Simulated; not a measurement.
Run report: Ta, single-point calculation

System: Ta (Fm-3m, 1 atom in the cell).
Method: DFT, PBE, PAW with the program's default frozen-core files, scalar-relativistic, no spin polarisation.

Its volume is 0.42 times that of the source entry. It belongs to a series of runs on one base structure; here: volume scaled by 0.418, to set the pressure. Figures and captions count atoms from 1; the log counts them from 0 in places.

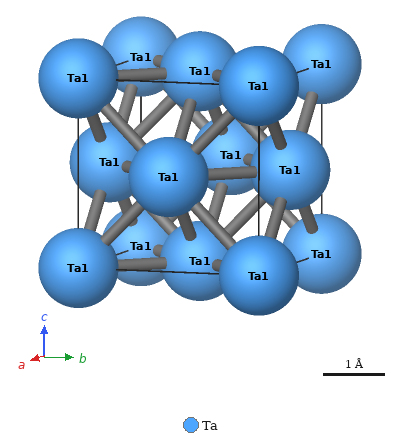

The input geometry (ball-and-stick view of the cell 4 times as large as that of the calculation, set on its symmetry axes, seen slightly off an axis; atoms are numbered from 1 in the order of the input). Near neighbours in the crystal (not all of them lie inside the picture): Ta has 12 Ta at 2.23 Å.

**Input file**
```yaml
crystal:
  lattice:
    - [0.0, 1.5792509726, 1.5792509726]
    - [1.5792509726, 0.0, 1.5792509726]
    - [1.5792509726, 1.5792509726, 0.0]
  atoms:
    - { symbol: Ta, position: [0.0, 0.0, 0.0] }
kpoints:
  mp_grid: { grid: [21, 21, 21] }
scf:
  occupations: { method: fermi_dirac, width: 0.05 }
hamiltonian:
  xc: pbe
  pseudopotentials: { kind: paw }
output:
  forces: true
  stress: true
  eigenvalues: true
```

Run as:
```bash
dft run input.yaml --threads 1 --pin off --max-ram 3584MiB --backend cpu --events-out ev --progress --plain --runs-dir out
```

**Log**
```
Engine: dft, x86_64-unknown-linux-gnu
Pseudopotentials: kind: paw
Pseudopotential: Ta, paw, valence charge 13, recommended cutoff 420 eV (normal), Ta.paw
Functional definition: PBE
  parameter kappa = 0.804
  parameter beta = 0.06672455060314922
  exchange = pbe_x(kappa = kappa, mu = beta*pi^2/3)
  correlation = pbe_c(beta = beta)
Crystal: 1 atoms, lattice volume = 7.877 Å³
Basis set: ecut = 420 eV, 169 PW (Γ), exchange–correlation on 30×30×30 points (8 copies of the dense FFT grid, shifted against one another)
Bands: 11, of which v1, the nominal top of the filled ones, is band 7 counted from 1 (6 counted from 0)
Symmetry: 48 space group operations
Space group: Fm-3m (ITA 225), of the structure as read, at distance tolerance 2.0e-5 Å
k-points: 286 of 9261
Non-local potential: Ta, projectors of the file, l = 0: 3, l = 1: 2, l = 2: 2, l = 3: 1
PAW form: soft (Blöchl's): semilocal exchange-correlation on the pseudo side does not see the compensation charge
PAW one-centre angular grid: Ta, 590 points (default); XC on 64 Gauss nodes
Initial density: superposition of atomic densities (neutral atoms: chi_scale 0, normalization atom), corrected by the library's trained network
Initial wavefunctions: pseudopotential atomic-orbital guess
Functional: x = pbe(κ = 0.804, μ = 0.2195149727645171), c = pbe(β = 0.06672455060314922)
SCF iter   1: F=—  HF=-9918.353018 eV  |F-HF|=—  |Δ(HF+E_count)|=         —  Δρ=1.43e-1  dr2=4.89e-1  ethr=1.77e-3  ⟨swp⟩=5.5  Hψ=17730  notcnv=0
preconditioner: auto → none  [metal: Δε(μ)=0.006 eV  Ē_g=33.758 eV  σ=0.050 eV  W_gap=0.03  n_scr=0 (ndim 8)  ℏωp=43.9 eV  f_vac=0.000  D(μ)=0.65/eV (n_scr^D=8)]
SCF iter   2: F=—  HF=-9918.336671 eV  |F-HF|=—  |Δ(HF+E_count)|=   1.63e-2  Δρ=6.68e-2  dr2=8.75e-2  ethr=1.77e-3  ⟨swp⟩=2.1  Hψ=6657  notcnv=0  defer=96
SCF iter   3: F=—  HF=-9918.355521 eV  |F-HF|=—  |Δ(HF+E_count)|=   1.89e-2  Δρ=3.39e-3  dr2=1.66e-4  ethr=6.73e-4  ⟨swp⟩=2.9  Hψ=5956  notcnv=0  defer=96
SCF iter   4: F=—  HF=-9918.355728 eV  |F-HF|=—  |Δ(HF+E_count)|=   2.07e-4  Δρ=2.86e-4  dr2=1.28e-6  ethr=1.28e-6  ⟨swp⟩=2.2  Hψ=3995  notcnv=0  defer=96
SCF iter   5: F=—  HF=-9918.355729 eV  |F-HF|=—  |Δ(HF+E_count)|=   1.15e-6  Δρ=4.49e-5  dr2=8.36e-8  ethr=9.84e-9  ⟨swp⟩=2.3  Hψ=4749  notcnv=0  defer=96
SCF iter   6: F=-9918.355729 eV  HF=-9918.355729 eV  |F-HF|=2.15e-10  |Δ(HF+E_count)|=   4.61e-8  Δρ=7.82e-6  dr2=1.20e-9  ethr=6.43e-10  ⟨swp⟩=4.2  Hψ=13373  notcnv=0
SCF 1 converged in 6 iterations: F = -9918.355729 eV  dr2 = 1.20e-9
  greatest PAW one-centre occupation: 1.000 electrons in one spin orbital (limit 2), on the Ta atom at site 0 (counted from 0), in its partial waves of l = 0
```

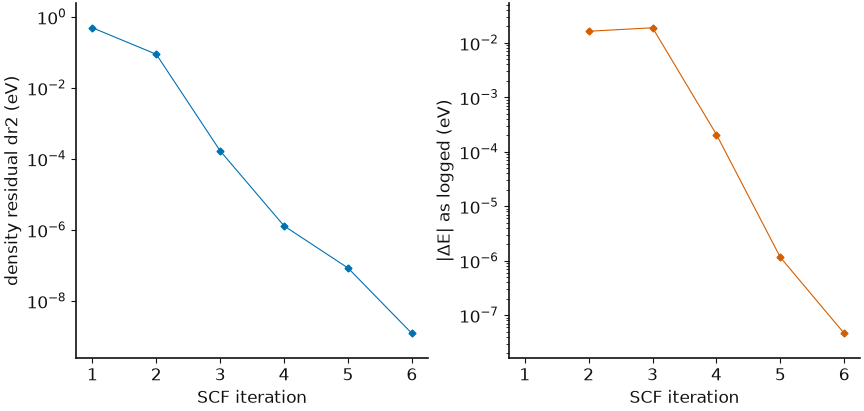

Convergence of the self-consistent field: density residual dr2 and size of the energy change against the SCF iteration. The residual falls at every step.

```
SCF converged after 6 iterations
Free energy (F): -9918.355729 eV
Harris-Foulkes:  -9918.355729 eV  (|F-HF|=2.15e-10)
Internal energy: -9918.350069 eV  (E = F + TS)
E sigma→0 (E₀):  -9918.352899 eV
Entropy (-TS):   -0.005660 eV (-5.660 meV/atom)
Fermi energy:    45.455814 eV
--- Per-component energies (eV) ---
  E_band       = 217.031525
  E_kinetic    = 421.286556
  E_local      = -43.984484  (includes V_loc(G=0)·N_el)
  E_nonlocal   = 34.273046
  E_hartree    = 77.269688
  E_xc         = -232.636214
  E_vxc        = -222.740459  (∫ρ·V_xc dr)
  E_paw        = -8408.302903  (= ΣΔE_a)
  E_vpaw       = -126.342420  (= ΣTr[D̂ρ^β])
  E_aug_tail   = 0.000182  (compensation charges beyond the density's cutoff)
  E_ewald      = -1766.255940
  E_smearing   = -0.005660  (= −TS)
  E_closure    = -0.000000  (closes the sum)
  Σ components = -9918.355729   (vs F -9918.355729, Δ=0.00e0)
--- Forces (eV/Å), atoms counted from 1 ---
  atom   1  Ta    -0.00000000    -0.00000000     0.00000000
  max |Σ_I F_I| component: 1.19e-31 eV/Å
--- Stress (GPa, compression-positive) ---
      811.622268       0.000000       0.000000
        0.000000     811.622268      -0.000000
        0.000000       0.000000     811.622268
  P = ⅓ Tr σ = 811.6223 GPa (8116.223 kbar)
--- Band table (eV; the first three rows and the last of 286) ---
  k-point 0: bands = ["-24.6551", "14.9346", "14.9346", "14.9346", "36.9172", "43.4205", "43.4205", "43.4205", "52.1898", "52.1898", "58.6714"]
  k-point 1: bands = ["-24.6090", "14.6012", "14.8989", "14.8989", "37.2334", "43.2623", "43.5579", "43.5579", "51.9757", "51.9757", "59.1575"]
  k-point 2: bands = ["-24.4730", "13.6802", "14.7973", "14.7973", "38.0042", "42.9775", "43.9289", "43.9289", "51.4590", "51.4590", "60.4503"]
  k-point 285: bands = ["-21.2836", "7.1785", "7.6780", "10.2590", "38.0090", "42.8079", "44.2687", "48.8376", "61.8204", "69.3629", "70.3997"]
```

**Results in brief**

| quantity | value |
| --- | --- |
| outcome | converged |
| space group (tolerance 0.01 Å) | Fm-3m (225) |
| electrons treated | 13 |
| free energy | −9918.3557 eV |
| Fermi energy | 45.456 eV |
| pressure | 811.62 GPa |
| largest force (length of the vector) | under 0.001 eV/Å |
| hardware | 1 thread of Intel Xeon (Granite Rapids), 64 GiB of memory available, shared host |
| wall time | 1.1 s |
| peak memory | 0.34 GiB |

Spin–orbit coupling is left out, which matters for Ta. The cell is under a pressure of 812 GPa at this level, so it is not at its equilibrium volume.
